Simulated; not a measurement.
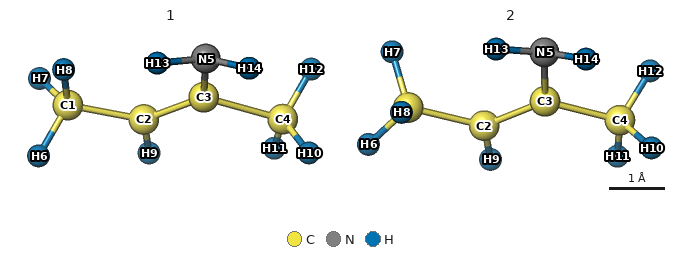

Two geometries of C$_{4}$H$_{9}$N, drawn at one scale. One is the start of a relaxation, the other its converged end. Style: ball-and-stick. Shown from a free direction.

Level of theory: RKS PBE0/def2-mTZVP. Settings: no spin polarisation; force threshold 0.02 eV/Å; at most 50 steps.

Question: Which of the two is the end point?

Answer: Structure 2 is the relaxed one. The run was meant to prepare an end point of a later path (hydrogen shift) calculation, from a guessed geometry; whether the relaxed structure still is that end point isn't judged here. Over 21 accepted moves (26 points after the start) the energy falls by 0.502 eV. The largest force component goes from 3.5 to 0.014 eV/Å. The line search rejected the trial steps at points 10, 12, 17, 20, 21 of the run, counted from 0. The forces were under the threshold at step 9 (counted from 0), but the run went on from there. The largest moves after the best rigid fit, 0.83 Å, are those of H7 and H8. Largest moves by element: H 0.83 Å, N 0.20 Å, C 0.12 Å. Near-neighbour distances that change, for instance: C3–C4 1.615 → 1.494 Å, N5–H13 1.072 → 1.011 Å, C1–H8 1.143 → 1.098 Å, C1–C2 1.451 → 1.495 Å. Bond angles that change, for instance: C1–C2–H9 111.6° → 117.8°, H10–C4–H12 112.8° → 107.2°, C2–C3–C4 118.2° → 122.8°. Among other motions, groups turn about C1–C2 by about 45°. Cost: 97 s on 2 threads of Arm Neoverse V1 (shared host), peak memory 0.27 GiB.
